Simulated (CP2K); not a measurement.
## Near-edge X-ray absorption of cyclohexane by TDDFT

Aim: the absorption lines of gas-phase cyclohexane (C K edge), atom by atom, and how they depend on functional, basis and the core-level correction.

Program: CP2K 2026.2. Level of theory: linear-response TDDFT with core-valence separation, all-electron GAPW. Results are calculated unless marked as measured.

## 1. The starting structure

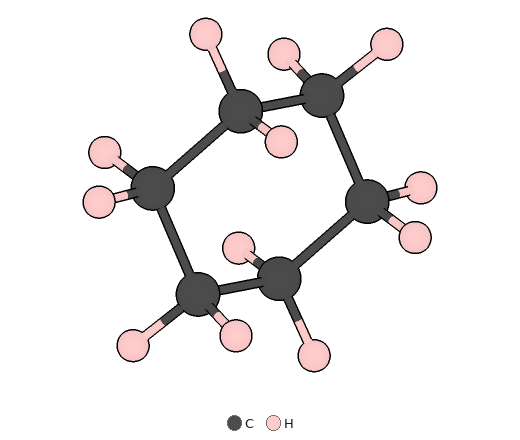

The starting structure, seen tilted (carbon dark grey, hydrogen pink).

Bond lengths: C1–C2 1.526 Å, C2–C3 1.526 Å, C3–C4 1.526 Å, C4–C5 1.526 Å, C1–C6 1.526 Å, C5–C6 1.526 Å, C1–H7 1.097 Å, C1–H8 1.096 Å, C2–H9 1.096 Å, C2–H10 1.097 Å, C3–H11 1.097 Å, C3–H12 1.096 Å, C4–H13 1.096 Å, C4–H14 1.097 Å. Angles: C1–C2–C3 111.6°, C1–C2–H9 109.7°, C1–C2–H10 109.4°, C3–C2–H9 109.7°, C3–C2–H10 109.4°, H9–C2–H10 106.9°, C2–C1–C6 111.6°, C2–C1–H7 109.4°, C2–C1–H8 109.7°, C6–C1–H7 109.4°, C6–C1–H8 109.7°, H7–C1–H8 107.0°, C2–C3–C4 111.6°, C2–C3–H11 109.4°.

## 2. Geometry

The start structure is a rough guess, built from the bonding pattern.

The input, run.inp:

```
&GLOBAL
  PROJECT mol
  RUN_TYPE GEO_OPT
  PRINT_LEVEL LOW
  PREFERRED_DIAG_LIBRARY SCALAPACK
&END GLOBAL
&MOTION
  &GEO_OPT
    OPTIMIZER BFGS
    MAX_ITER 60
    MAX_FORCE 6.0E-4
    MAX_DR 6.0E-3
    RMS_DR 3.0E-3
  &END GEO_OPT
&END MOTION
&FORCE_EVAL
  &DFT
    BASIS_SET_FILE_NAME BASIS_MOLOPT_UZH
    POTENTIAL_FILE_NAME POTENTIAL_UZH
    CHARGE 0
    &MGRID
      CUTOFF 320
      REL_CUTOFF 40
    &END MGRID
    &SCF
      EPS_SCF 1.0E-6
      MAX_SCF 60
    &END SCF
    &XC
      &XC_FUNCTIONAL PBE
      &END XC_FUNCTIONAL
    &END XC
  &END DFT
  &SUBSYS
    &CELL
      ABC 12 12 12
      PERIODIC XYZ
    &END CELL
    &TOPOLOGY
      &CENTER_COORDINATES
      &END CENTER_COORDINATES
    &END TOPOLOGY
    &COORD
      C    -0.677300    1.127400   -0.668600
      C     0.751300    1.261100   -0.148000
      C     1.468100   -0.086100   -0.118800
      C     0.677300   -1.127400    0.668600
      C    -0.751300   -1.261100    0.148000
      C    -1.468100    0.086100    0.118800
      H    -0.653800    0.842600   -1.727800
      H    -1.183700    2.097400   -0.609700
      H     1.309500    1.962500   -0.778300
      H     0.732200    1.685600    0.863400
      H     1.616900   -0.441900   -1.145800
      H     2.462800    0.034700    0.324800
      H     1.183700   -2.097400    0.609700
      H     0.653800   -0.842600    1.727800
      H    -1.309500   -1.962500    0.778300
      H    -0.732200   -1.685600   -0.863400
      H    -1.616900    0.441900    1.145800
      H    -2.462800   -0.034700   -0.324800
    &END COORD
    &KIND C
      BASIS_SET TZV2P-MOLOPT-PBE-GTH-q4
      POTENTIAL GTH-PBE-q4
    &END KIND
    &KIND H
      BASIS_SET TZV2P-MOLOPT-PBE-GTH-q1
      POTENTIAL GTH-PBE-q1
    &END KIND
  &END SUBSYS
&END FORCE_EVAL
```

The run is started by

```bash
> OMP_NUM_THREADS=2 cp2k.psmp -i run.inp -o run.out
```

Numbers of over 12 decimals in the logs are rounded to 6 here.

Log:

```text
 [... set-up and first SCF ...]
    13 DIIS/Diag.  0.46E-06    1.1     0.00000091       -41.2884705716 -4.54E-12
  *** SCF run converged in    13 steps ***
  Electronic density on regular grids:        -36.0000000000       -0.0000000000
  Core density on regular grids:               35.9999999972       -0.0000000028
  Total charge density on r-space grids:       -0.0000000028
  Total charge density g-space grids:          -0.0000000028
  Overlap energy of the core charge distribution:               3.30117e-06
[...]
Total charge density on r-space grids:       -0.0000000028
  Total charge density g-space grids:          -0.0000000028
  Overlap energy of the core charge distribution:               2.79047e-06
  Self energy of the core charge distribution:                -96.865937
  Core Hamiltonian energy:                                     31.182170
  Hartree energy:                                              39.248034
  Exchange-correlation energy:                                -14.853416
  Total energy:                                               -41.289146
 ENERGY| Total FORCE_EVAL ( QS ) energy [hartree]            -41.289146
```

It took 55 s on 2 threads of Arm Neoverse V2, shared host; peak memory 1 GiB; 92 s of CPU time.

The optimisation converged. Bond lengths (Å): C1–C2 1.535, C1–C6 1.535, C2–C3 1.535, C3–C4 1.535, C4–C5 1.535, C5–C6 1.535, C–H 1.101 to 1.104.

## 3. C K edge, PBEh(45%), aug-cc-pVDZ

One atom of each bonding pattern is excited: C1 (bonded to 2 C and 2 H), counted 6 times.

The input, run.inp:

```
&GLOBAL
  PROJECT mol
  RUN_TYPE ENERGY
  PRINT_LEVEL LOW
  PREFERRED_DIAG_LIBRARY SCALAPACK
&END GLOBAL
&FORCE_EVAL
  &DFT
    BASIS_SET_FILE_NAME EMSL_BASIS_SETS
    POTENTIAL_FILE_NAME POTENTIAL
    AUTO_BASIS RI_XAS MEDIUM
    CHARGE 0
    &MGRID
      CUTOFF 300
      REL_CUTOFF 50
      NGRIDS 5
    &END MGRID
    &QS
      METHOD GAPW
    &END QS
    &POISSON
      PERIODIC NONE
      PSOLVER WAVELET
    &END POISSON
    &SCF
      SCF_GUESS ATOMIC
      EPS_SCF 1.0E-07
      MAX_SCF 60
    &END SCF
    &XC
      &XC_FUNCTIONAL
        &HYB_GGA_XC_PBEH
          _BETA 0.45
        &END HYB_GGA_XC_PBEH
      &END XC_FUNCTIONAL
      &HF
        FRACTION 0.45
        &MEMORY
          MAX_MEMORY 6000
        &END MEMORY
      &END HF
    &END XC
    &XAS_TDP
      &DONOR_STATES
        DEFINE_EXCITED BY_INDEX
        ATOM_LIST 1
        STATE_TYPES 1s
        N_SEARCH 6
        LOCALIZE
      &END DONOR_STATES
      TAMM_DANCOFF T
      N_EXCITED 30
      GRID C 150 200
      &KERNEL
        RI_REGION 3
        &XC_FUNCTIONAL
          &HYB_GGA_XC_PBEH
            _BETA 0.45
          &END HYB_GGA_XC_PBEH
        &END XC_FUNCTIONAL
        &EXACT_EXCHANGE
          FRACTION 0.45
        &END EXACT_EXCHANGE
      &END KERNEL
    &END XAS_TDP
    &LOCALIZE
    &END LOCALIZE
  &END DFT
  &SUBSYS
    &CELL
      ABC 13 13 13
      PERIODIC NONE
    &END CELL
    &TOPOLOGY
      &CENTER_COORDINATES
      &END CENTER_COORDINATES
    &END TOPOLOGY
    &COORD
      C    -0.681054    1.134388   -0.670765
      C     0.756158    1.268981   -0.149847
      C     1.476741   -0.085666   -0.118315
      C     0.681054   -1.134388    0.670765
      C    -0.756158   -1.268981    0.149847
      C    -1.476741    0.085666    0.118315
      H    -0.655070    0.843767   -1.735733
      H    -1.192283    2.108704   -0.628118
      H     1.318993    1.983355   -0.770513
      H     0.734504    1.692338    0.869632
      H     1.621929   -0.443659   -1.152702
      H     2.482968    0.030072    0.313571
      H     1.192283   -2.108704    0.628118
      H     0.655070   -0.843767    1.735733
      H    -1.318993   -1.983355    0.770513
      H    -0.734504   -1.692338   -0.869632
      H    -1.621929    0.443659    1.152702
      H    -2.482968   -0.030072   -0.313571
    &END COORD
    &KIND C
      BASIS_SET aug-cc-pVDZ
      POTENTIAL ALL
    &END KIND
    &KIND H
      BASIS_SET aug-cc-pVDZ
      POTENTIAL ALL
    &END KIND
  &END SUBSYS
&END FORCE_EVAL
```

Log:

```text
[banner, memory and clock lines left out]
 [... set-up lines ...]
 [... banner ...]
 TOTAL NUMBERS AND MAXIMUM NUMBERS
  Total number of            - Atomic kinds:                                   2
                             - Atoms:                                         18
                             - Shell sets:                                   108
                             - Shells:                                       114
                             - Primitive Cartesian functions:                186
                             - Cartesian basis functions:                    258
                             - Spherical basis functions:                    246
  Maximum angular momentum of the orbital basis functions:                     2
 SCF PARAMETERS         Density guess:                                    ATOMIC
                        max_scf:                                              60
                        max_scf_history:                                       0
                        max_diis:                                              4
                        eps_scf:                                        1.00E-07
                        eps_scf_history:                                0.00E+00
                        eps_diis:                                       1.00E-01
                        eps_eigval:                                     1.00E-05
                        level_shift [a.u.]:                             0.000000
                        Mixing method:                           DIRECT_P_MIXING
                        No outer SCF
 Extrapolation method: initial_guess
 Number of electrons:                                                         48
 Number of occupied orbitals:                                                 24
 Number of molecular orbitals:                                                24
 Number of orbital functions:                                                246
 Number of independent orbital functions:                                    246
 SCF WAVEFUNCTION OPTIMIZATION
  Step     Update method      Time    Convergence         Total energy    Change
     1 P_Mix/Diag. 0.40E+00   28.3     0.43682086      -237.5930247637 -2.38E+02
     2 P_Mix/Diag. 0.40E+00    4.8     0.25523234      -236.5287664095  1.06E+00
     3 P_Mix/Diag. 0.40E+00    4.7     0.17033809      -236.0707147103  4.58E-01
     4 P_Mix/Diag. 0.40E+00    4.7     0.11023691      -235.8649168718  2.06E-01
     5 P_Mix/Diag. 0.40E+00    4.7     0.07077416      -235.7670222886  9.79E-02
     6 DIIS/Diag.  0.34E-02    4.7     0.05056198      -235.7177490933  4.93E-02
     7 DIIS/Diag.  0.27E-03    4.8     0.00143166      -235.6578209152  5.99E-02
     8 DIIS/Diag.  0.58E-04    4.8     0.00021917      -235.6578215331 -6.18E-07
     9 DIIS/Diag.  0.67E-04    4.8     0.00008377      -235.6578215410 -7.94E-09
    10 DIIS/Diag.  0.26E-04    4.8     0.00004229      -235.6578215493 -8.32E-09
    11 DIIS/Diag.  0.41E-05    4.7     0.00000219      -235.6578215536 -4.27E-09
    12 DIIS/Diag.  0.12E-05    4.8     0.00000046      -235.6578215536 -3.56E-11
    13 DIIS/Diag.  0.21E-06    4.8     0.00000012      -235.6578215536 -3.38E-12
    14 DIIS/Diag.  0.34E-07    4.8     0.00000004      -235.6578215536 -1.71E-13
  *** SCF run converged in    14 steps ***
  Electronic density on regular grids:        -36.7302411603       11.2697588397
  Core density on regular grids:               48.0000000000       -0.0000000000
  Hard and soft densities (Lebedev):         -266.6257907890     -255.3560316500
  Total Rho_soft + Rho1_hard - Rho1_soft      -48.0000002993
  Total charge density (r-space):              -0.0000002993
  Total Rho_soft + Rho0_soft (g-space):        -0.0000003800
  Overlap energy of the core charge distribution:               7.89958e-06
  Self energy of the core charge distribution:               -191.602167
  Core Hamiltonian energy:                                    -37.932154
  Hartree energy:                                              78.030938
  Exchange-correlation energy:                                 -9.055306
  Hartree-Fock Exchange energy:                               -15.936127
  GAPW| Exc from hard and soft atomic rho1:                   -11.862588
  GAPW| local Eh = 1 center integrals:                        -47.300424
  Total energy:                                              -235.657822
  !===========================================================================!
  !                              XAS TDP                                      !
  !    Starting TDDFPT driven X-rays absorption spectroscopy calculations     !
  !===========================================================================!
  # Create and initialize the XAS_TDP environment
 LOCALIZE| The spread relative to a set of orbitals is computed
 LOCALIZE| Orbitals to be localized: Those with index between          1 and        6
 LOCALIZE| Spread defined by the Berry phase operator
 LOCALIZE| Optimal unitary transformation generated by Jacobi algorithm
  XAS_TDP| Reference calculation: Restricted Closed-Shell Kohn-Sham
  XAS_TDP| Tamm-Dancoff Approximation (TDA): On
  XAS_TDP| Transition Dipole Representation: VELOCITY
  XAS_TDP| EPS_PGF_XAS: 1.0E-05 (= EPS_PGF_ORB)
  XAS_TDP| EPS_FILTER: 1.0E-10
  XAS_TDP| Radial Grid(s) Info: Kind,  na,  nr
                                   C, 150, 200
  XAS_TDP| RI Region's Radius:  3.00 Ang
  XAS_TDP| XC Kernel Functional(s) used for the kernel:
 [... set-up lines ...]
  XAS_TDP| Exact Exchange Kernel: Yes
  EXACT_EXCHANGE| Scale: 0.450
  EXACT_EXCHANGE| Potential : Coulomb
  EXACT_EXCHANGE| EPS_SCREENING: 1.0E-08
  XAS_TDP| Overlap matrix occupation:  1.00
  # Localizing core orbitals for better identification
    Spread Functional     sum_in -w_i ln(|z_in|^2)    sum_in w_i(1-|z_in|^2)
                          sum_in w_i(1-|z_in|^2)/n
    Initial Spread (Berry) :                49.4278438021       43.6351062234
                                             7.2725177039
    Localization by iterative Jacobi rotation
    Localization  for spin   1 converged in      4 iterations
    Spread Functional     sum_in -w_i ln(|z_in|^2)    sum_in w_i(1-|z_in|^2)
                          sum_in w_i(1-|z_in|^2)/n
    Total Spread (Berry) :                   0.5904704970        0.5898374170
                                             0.0983062362
  # Diagonalize localized MOs wrt the KS matrix in the subspace of each excited
    atom for better donor state identification.
  # Assign the relevant subset of the    6  lowest energy MOs to excited atoms
                    Associated    Associated        Distance to   MO spread (Ang^2)
  Spin  MO index    atom index     atom kind    MO center (Ang)   -w_i ln(|z_ij|^2)
     1         3             1             C          4.953E-06           2.756E-02
  # Integrating the xc kernel on the atomic grids ...
      Excited atom, natoms in RI_REGION:
                 1                   14
  # Computing the RI 3-center Coulomb integrals ...
  # Computing the RI 3-center Exchange integrals for batch    1(/   1) of 1 atoms of kind: C
  # Start of calculations for donor state of type 1s for atom   1 of kind C
    The following localized MO(s) have been associated with the donor state(s)
    based on the overlap with the components of a minimal STO basis:
                                             Spin   MO index     overlap(sum)
                                                1          3          0.98944
    The next best overlap for spin 1 is 0.00000 for MO with index    1
    Mulliken population analysis retricted to the associated MO(s) yields:
                                                  Spin  MO index     charge
                                                     1         3      0.989
    Calculations done:
    First singlet XAS excitation energy (eV):                283.632847
  !===========================================================================!
  !     End of TDDFPT driven X-rays absorption spectroscopy calculations      !
  !===========================================================================!
 ENERGY| Total FORCE_EVAL ( QS ) energy [hartree]           -235.657822
```

The job ended after 97 s (2 threads; peak memory 3.1 GiB; 3 min of CPU time).

246 basis functions. The leading line of an atom is its first one with 35 % of the strongest within 2.5 eV of its lowest line over the strength cut. The first lines with a strength over 0.0015, states within 0.01 eV together:

| atom | energy (eV) | states | strength, one atom |
| --- | --- | --- | --- |
| C1 (bonded to 2 C and 2 H), 6 alike | 283.63 | 1 | 0.0095 |
|  | 284.10 | 1 | 0.0150 |
|  | 284.69 | 1 | 0.0016 |
|  | 285.17 | 1 | 0.0070 |
|  | 286.08 | 1 | 0.0069 |
|  | 286.18 | 1 | 0.0045 |
|  | 286.24 | 1 | 0.0035 |

On this uncorrected scale the thresholds (GW2X ionisation energy less its shift, from the run below) lie at C1 285.5 eV; lines above them are discretised continuum.

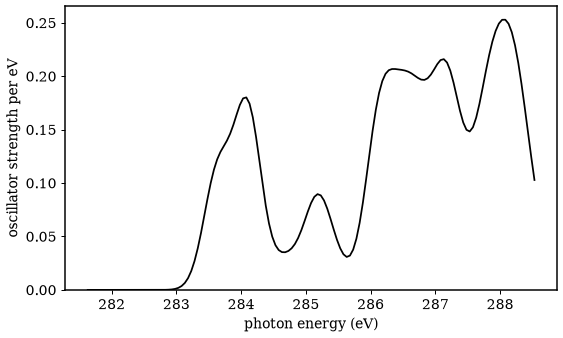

The C K spectrum of all atoms, Gaussian full width 0.5 eV.

## 4. GW2X correction, C K edge

Changed: GW2X switched on. The orbitals of the earlier run with this functional and basis are copied in, so most of the SCF is skipped.

Changes to run.inp since step 3:

```diff
@@ -25,3 +25,3 @@
     &SCF
-      SCF_GUESS ATOMIC
+      SCF_GUESS RESTART
       EPS_SCF 1.0E-07
@@ -64,2 +64,4 @@
       &END KERNEL
+      &GW2X
+      &END GW2X
     &END XAS_TDP
```

Log:

```text
 [... SCF ...]
 Total energy:                                              -235.657822
 [...]
  # Start of calculations for donor state of type 1s for atom   1 of kind C
    The following localized MO(s) have been associated with the donor state(s)
    based on the overlap with the components of a minimal STO basis:
                                             Spin   MO index     overlap(sum)
                                                1          3          0.98944
    The next best overlap for spin 1 is 0.00000 for MO with index    1
    Mulliken population analysis retricted to the associated MO(s) yields:
                                                  Spin  MO index     charge
                                                     1         3      0.989
    - GW2X correction for donor MO with spin  1 and MO index    3:
                             iteration                convergence (eV)
                                     1                       11.677407
                                     2                        1.474312
                                     3                        0.011207
                                     4                        0.000001
      Final GW2X shift for this donor MO (eV):   5.925259
    Calculations done:
    First singlet XAS excitation energy (eV):                289.558106
    Ionization potentials for XPS (GW2X):                    291.439191
  !===========================================================================!
  !     End of TDDFPT driven X-rays absorption spectroscopy calculations      !
  !===========================================================================!
 ENERGY| Total FORCE_EVAL ( QS ) energy [hartree]           -234.217416
```

Run time: 39 s. Hardware: 2 threads; peak memory 3.2 GiB.

The closing ENERGY line (-234.217 Ha) differs from the SCF total energy (-235.658 Ha); it is printed after the GW2X step and isn't used here.

Against PBEh(45%) in aug-cc-pVDZ, the leading line moves by +5.93 eV, to 289.56 eV.

| atom | GW2X shift (eV) | core ionisation energy (eV) | leading line (eV) | term value (eV) |
| --- | --- | --- | --- | --- |
| C1 | 5.93 | 291.44 | 289.56 | 1.88 |

## 5. Another functional, C K edge

Changed: functional from PBEh(45%) to PBE0.

Changes to run.inp since step 3:

```diff
@@ -32,3 +32,2 @@
         &HYB_GGA_XC_PBEH
-          _BETA 0.45
         &END HYB_GGA_XC_PBEH
@@ -36,3 +35,3 @@
       &HF
-        FRACTION 0.45
+        FRACTION 0.25
         &MEMORY
@@ -57,3 +56,2 @@
           &HYB_GGA_XC_PBEH
-            _BETA 0.45
           &END HYB_GGA_XC_PBEH
@@ -61,3 +59,3 @@
         &EXACT_EXCHANGE
-          FRACTION 0.45
+          FRACTION 0.25
         &END EXACT_EXCHANGE
```

Log:

```text
 [... SCF ...]
 Total energy:                                              -235.611194
 [...]
  # Start of calculations for donor state of type 1s for atom   1 of kind C
    The following localized MO(s) have been associated with the donor state(s)
    based on the overlap with the components of a minimal STO basis:
                                             Spin   MO index     overlap(sum)
                                                1          3          0.98755
    The next best overlap for spin 1 is 0.00000 for MO with index    1
    Mulliken population analysis retricted to the associated MO(s) yields:
                                                  Spin  MO index     charge
                                                     1         3      0.987
    Calculations done:
    First singlet XAS excitation energy (eV):                277.053558
  !===========================================================================!
  !     End of TDDFPT driven X-rays absorption spectroscopy calculations      !
  !===========================================================================!
 ENERGY| Total FORCE_EVAL ( QS ) energy [hartree]           -235.611194
```

The job ended after 93 s (2 threads; peak memory 3.1 GiB; 2.9 min of CPU time).

Against PBEh(45%) in aug-cc-pVDZ, the leading line moves by -6.58 eV, to 277.05 eV; the strength of C1's goes from 0.0095 to 0.0039. The next line of C1 over the strength cut lies 0.41 eV higher, against 0.47.

[end of part 1 of 2]

[Banner, clock and machine lines of the logs are left out without a mark of their own.]

[Logs are printed without paths, hosts, clocks, repeated set-up lines and the standing remarks that a program may print on its own settings, such as how far it seeks lower states.]

[Hosts, paths, dates, database ids (printed as entryN), source tags and the programs' standing remarks are cut or masked in the printed files.]
